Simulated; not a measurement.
# Atoms in PbO

PbO (space group P6₃mc, No. 186), with a = 4.172 Å and c = 5.594 Å. The picture shows the structure after relaxing cell and atoms with PBEsol.

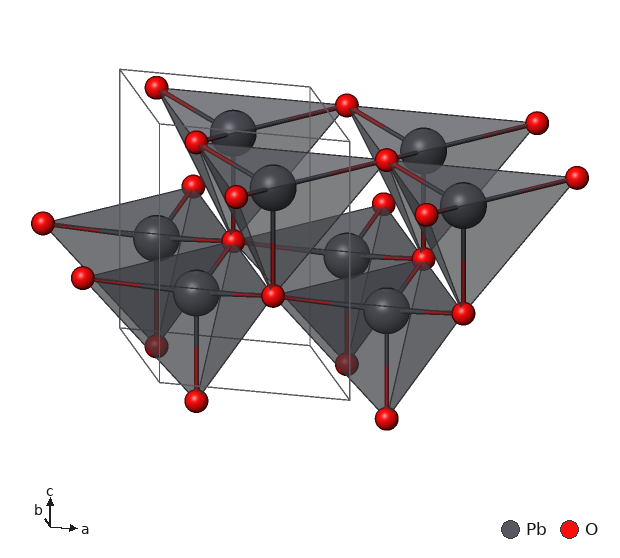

The Pb atoms sit inside the shaded polyhedra. Thin lines mark the conventional cell. Atoms beyond the cell are drawn where they complete the neighbours of those inside.

Each Pb has four O neighbours, 2.34–2.45 Å away, at the corners of a distorted tetrahedron. The PbO₄ tetrahedra share corners with one another. Each O is bound to four Pb. Taken together, the bonds run through the whole crystal in three dimensions.

With 2 formula units in a cell of 84.3 Å³ the density is 8.79 g/cm³. This arrangement was built for the calculation; it isn't taken from a measured crystal.

Run time: 8.4 s on 4 threads of Arm Neoverse N1, shared host (cell relaxation, PBEsol, PbO, 4 atoms, k-mesh 9×9×4, cutoff 420 eV).
